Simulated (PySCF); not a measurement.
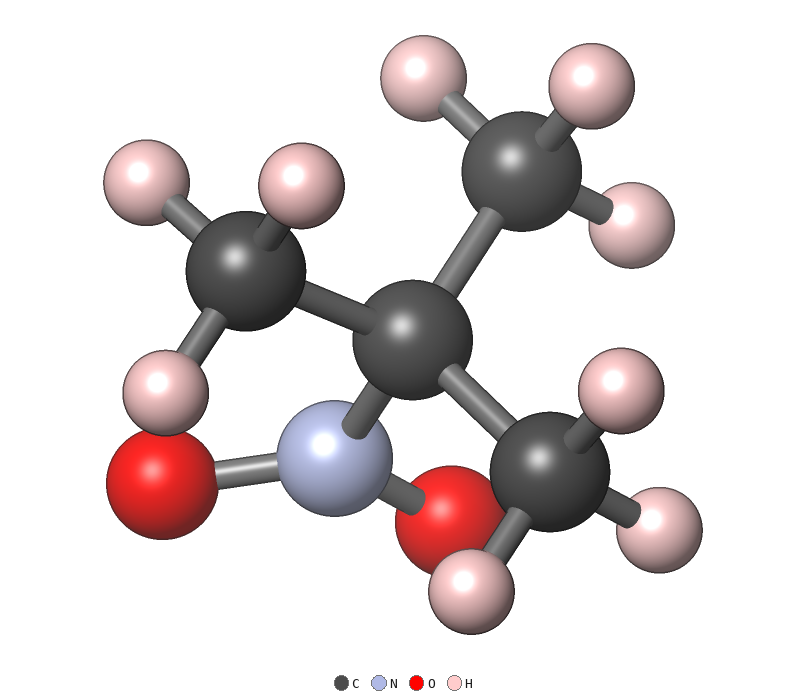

Computed geometry: GFN2-xTB optimisation. No frequency run is at hand to confirm it as a minimum. Level of theory: PBE0/pcSseg-1, gas phase (PySCF 2.14.0).

**Estimate the HOMO energy (Kohn–Sham orbital).**

−8.43 eV.

**Estimate the dipole moment.**

3.77 D.

**Estimate the HOMO–LUMO gap.**

6.89 eV.

The PBE0/pcSseg-1 NMR shielding run behind this (16 atoms in its input) took 26 s on one thread (processor not recorded).
